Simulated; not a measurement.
```sh
dft run in.yaml --threads 2 --pin off --events-out ev --progress --plain --max-ram 4352MiB
```

```yaml
crystal:
  periodic: [false, false, false]
  atoms:
    - {symbol: B, position_ang: [0.293375, 1.070197, -0.518423]}
    - {symbol: N, position_ang: [-0.133246, -0.884037, 0.990509]}
    - {symbol: Si, position_ang: [0.025314, 0.809723, 1.504875]}
    - {symbol: S, position_ang: [0.265830, -0.911542, -0.627569]}
    - {symbol: H, position_ang: [1.346369, 1.461299, -0.952531]}
    - {symbol: H, position_ang: [-0.675560, 1.482064, -1.108985]}
    - {symbol: H, position_ang: [-0.194790, -1.764694, 1.486504]}
    - {symbol: H, position_ang: [-0.929475, -1.169467, -1.218047]}
basis:
  gaussian: {orbitals: def2-TZVPP}
hamiltonian: {xc: {name: B3LYP}, dispersion: d4}
```

What structure does this define?

Formula BH₄NSSi. This geometry has C1 symmetry. Coordination, clear cases only: 1 N trigonal planar; 1 Si bent; 1 S trigonal pyramidal.

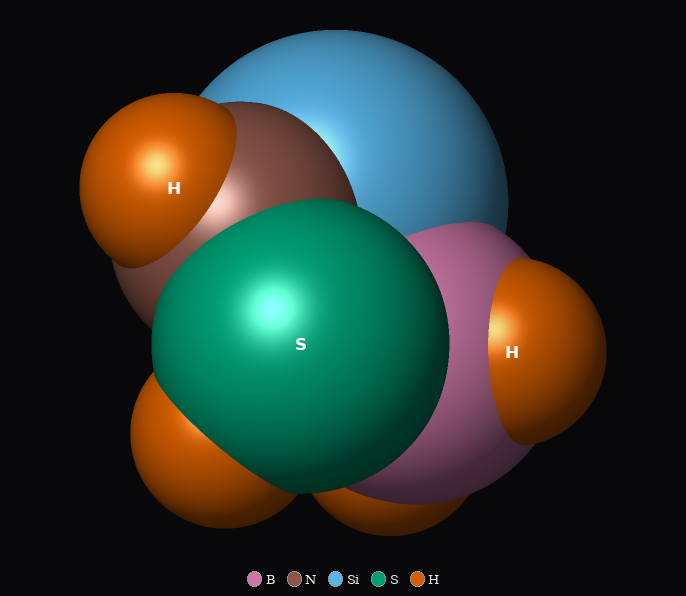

Run time: the B3LYP-D4/def2-TZVPP run behind this (8 atoms in its input) took 3.2 s of wall time on 2 threads of Arm Neoverse V1. The host was shared, and the program was a development build.
